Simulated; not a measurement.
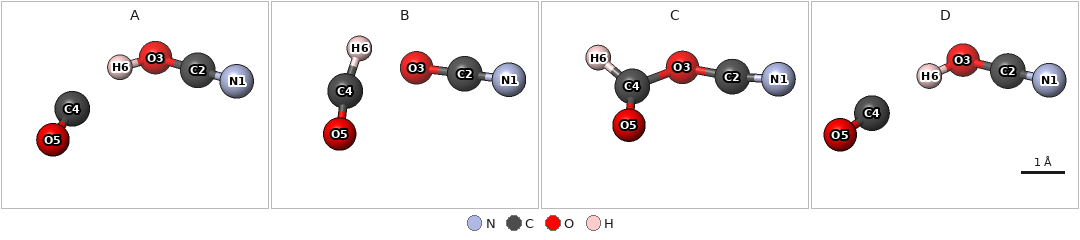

4 geometries from a converged minimum-energy path of C$_{2}$HNO$_{2}$, shuffled. Style: ball-and-stick. Shown from a free direction.

All numbers below come from RKS PBE0-D4/def2-SVP. Set-up: 7 movable images; climbing image; force threshold 0.05 eV/Å; iteration limit 60; starting path through a guess of the saddle point.

Q: One of them is the converged climbing image. Which?

A: B. In order along the path, whose images run from 0 to 8: C (image 1, +2.1 kcal/mol), B (image 4, +50.6 kcal/mol), A (image 7, +7.9 kcal/mol), D (image 8, +7.5 kcal/mol). Breaking: C4–H6 (1.10 → 1.13 at the top → 1.97 Å), O3–C4 (1.39 → 2.05 at the top → 2.94 Å). Forming: O3–H6 (2.01 → 1.54 at the top → 0.98 Å).

The run took about 2.5 core-minutes on a shared host.
